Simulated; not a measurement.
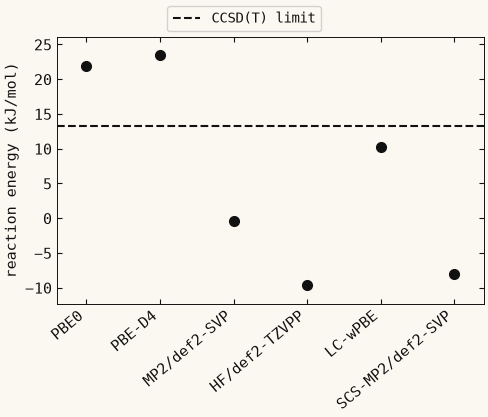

Electronic reaction energy of GeSbH₅ ([GeH3][SbH2]) + SiH₃O₂F (O[SiH](O)F) → GeSiH₅O₂F (O[SiH](F)[O][GeH3]) + SbH₃ ([SbH3]) (SMILES in brackets) at several levels (functionals in def2-TZVPP unless a basis is named), isolated molecules at PBE0-D4 triple-zeta geometries, minima by their frequencies, no zero-point or thermal terms. The line is frozen-core CCSD(T) at the basis limit (MP2 extrapolated from triple and quadruple zeta, plus CCSD(T) less MP2 in a smaller set). No dispersion term is added to PBE0 and LC-wPBE. The distance of MP2/def2-SVP and SCS-MP2/def2-SVP to the limit includes basis error. Core potentials past Kr. The limit lies 9.3 kJ/mol from CCSD(T)/def2-TZVPP, so the line itself is uncertain by a part of that.

**What do zero-point energy and temperature add?**

Zero-point change −8.0 kJ/mol; at 298.15 K and 1 bar the CCSD(T) limit plus thermal terms gives an enthalpy of reaction of 5.9 and a free energy of 7.9 kJ/mol (harmonic PBE0-D4 modes, ideal gas).

**Give the values.**

| level | kJ/mol | less CCSD(T) limit |
| --- | --- | --- |
| PBE0 | 21.9 | 8.6 |
| PBE-D4 | 23.4 | 10.1 |
| MP2/def2-SVP | −0.4 | −13.7 |
| HF/def2-TZVPP | −9.6 | −22.9 |
| LC-wPBE | 10.2 | −3.1 |
| SCS-MP2/def2-SVP | −8.0 | −21.3 |
| CCSD(T) limit | 13.3 | 0.0 |

Caveats: no scalar relativity up to krypton; outer-core shells are correlated without core-valence functions, which makes the correlated values less sure; spin-orbit coupling is left out, and with Sb it can shift these values; one conformer of each flexible molecule.
